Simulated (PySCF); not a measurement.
C$_{3}$H$_{7}$NO (SMILES CCC(N)=O)

```xyz
12

C    -1.1029    0.9394   -0.0763
C    -0.6915   -0.5239   -0.1952
C     0.7422   -0.7863    0.2332
N     1.6920   -0.1799   -0.5320
O     1.0256   -1.4728    1.1921
H    -0.9599    1.3051    0.9519
H    -0.5193    1.5928   -0.7440
H    -2.1642    1.0707   -0.3349
H    -1.3163   -1.1572    0.4486
H    -0.8252   -0.8744   -1.2333
H     2.6636   -0.3112   -0.2835
H     1.4645    0.3781   -1.3411
```

Geometry: PBE0-D3(BJ)/def2-SVP.

The calculation used B3LYP/pcSseg-2, SCF density, gas phase, non-relativistic in PySCF.

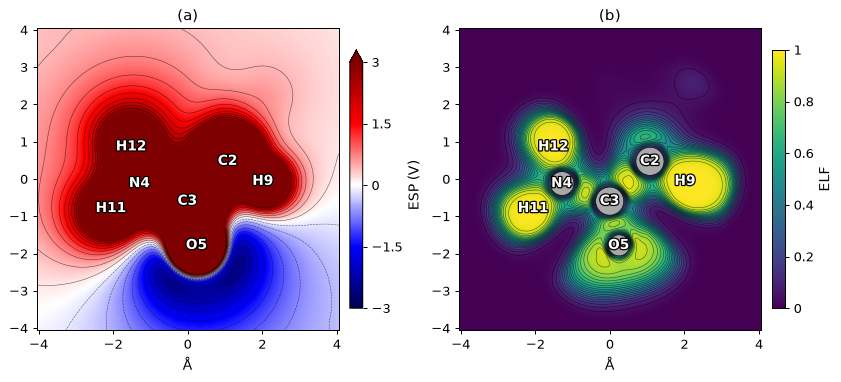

Figure 1. (a) molecular electrostatic potential; (b) ELF on the plane of atoms C2, C3 and N4. Grey discs cover the atomic cores in the ELF map.

**Describe what can be read from this map.**

- Atoms in the plane: C, N, O and H.
- C–O (1.21 Å): the ELF peaks at about 0.85 between the atoms; a short, multiple covalent bond.
- C–N (1.36 Å): the ELF peaks at about 0.90 between the atoms; localised, covalent bonding.
- C–C (1.52 Å): the ELF peaks at about 0.95 between the atoms; localised, covalent bonding.
- N–H (1.01 Å): the ELF climbs to about 1 towards the hydrogen, as it does in any bond to H; a covalent bond by its length.
- C–H (1.10 Å): the ELF climbs to about 1 towards the hydrogen: a covalent bond by its length.
- The ELF also peaks beside O5, away from the bonds: lone-pair regions.
- In this plane, outside the dense part of the molecule, the potential is most negative (−2.5 V) near O5.

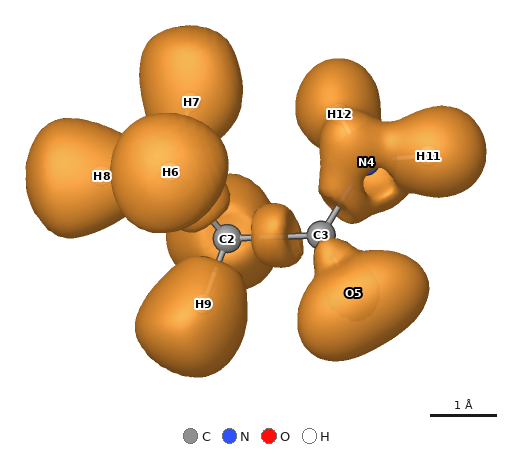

Figure 2. Isosurface of the ELF at 0.75 (orange), seen across its widest extent. Core shells and regions of very low density are left out.

**Where are the electrons localised?**

The surface consists of two regions between bonded C–C atoms (shared pairs), five regions around hydrogen nuclei, one region on O in which the atom's valence shell and bonds are merged and one joined region spread over several atoms (H, N), in which their bonds and any lone pairs are merged.

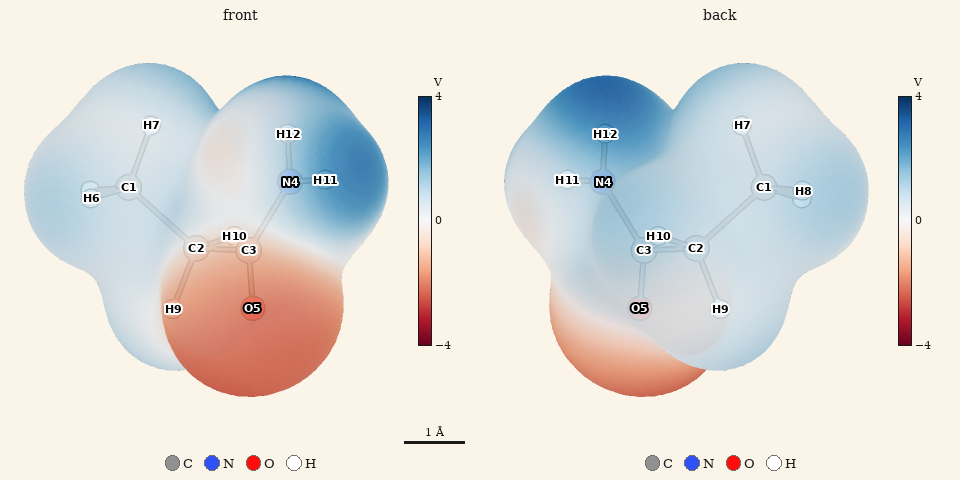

Figure 3. The molecular electrostatic potential painted on the density surface at 0.004 e/bohr³, seen from the front and from behind; red is negative and blue positive.

**Where is the surface potential most negative and most positive?**

The most negative region (about −2.3 V) lies over O5, the most positive (about +3.1 V) over H12. O5 is a likely acceptor of a hydrogen bond.

The B3LYP/pcSseg-2 NMR shielding run behind this (12 atoms in its input) needed 37 s (wall time) on one thread of Arm Neoverse V1, with a peak memory of 1 GiB. The host was shared with other jobs.
